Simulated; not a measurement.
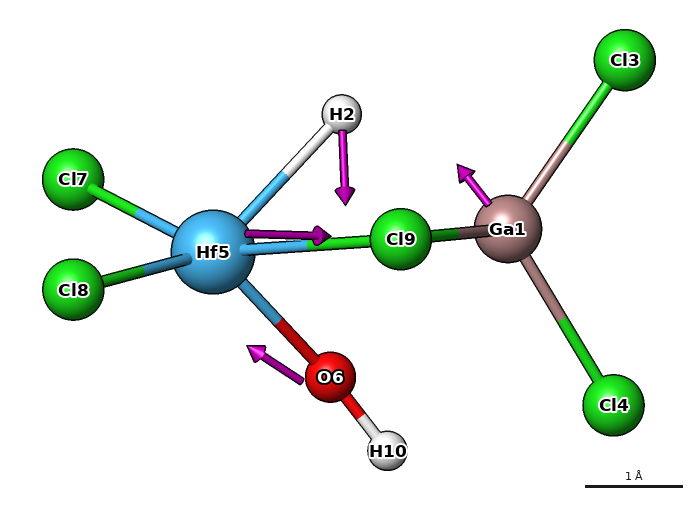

Arrows show the forces on the atoms, 0.7 Å of arrow for 1 eV/Å; forces under a tenth of the largest aren't drawn. Charge 0, singlet. Level of theory: PBE0-D4/def2-SVP.

> On which atom is the force largest, and how large is it?

On Hf5: 1.48 eV/Å.

> Along which bond is the force strongest?

Hf5–O6, now 1.955 Å: the forces pull its atoms together, so a first step downhill shortens it.

List the force components in the frame of the picture (x right, y up, z towards the viewer), in eV/Å.

```csv
atom,Fx,Fy,Fz
Ga1,−0.48,0.61,−0.14
H2,0.05,−1.12,0.50
Cl3,0.01,0.01,0.00
Cl4,−0.01,0.00,0.00
Hf5,1.27,−0.04,−0.77
O6,−0.83,0.54,0.39
Cl7,0.00,0.00,−0.01
Cl8,0.00,0.00,0.01
Cl9,0.00,0.00,0.01
H10,0.00,0.00,0.00
```

Time and hardware: the PBE0-D4/def2-SVP run behind this (10 atoms in its input) took 1.8 min on one NVIDIA H100 GPU, with 4 threads of AMD EPYC 7R13. The host and GPU were shared with other jobs. The program was a development build.
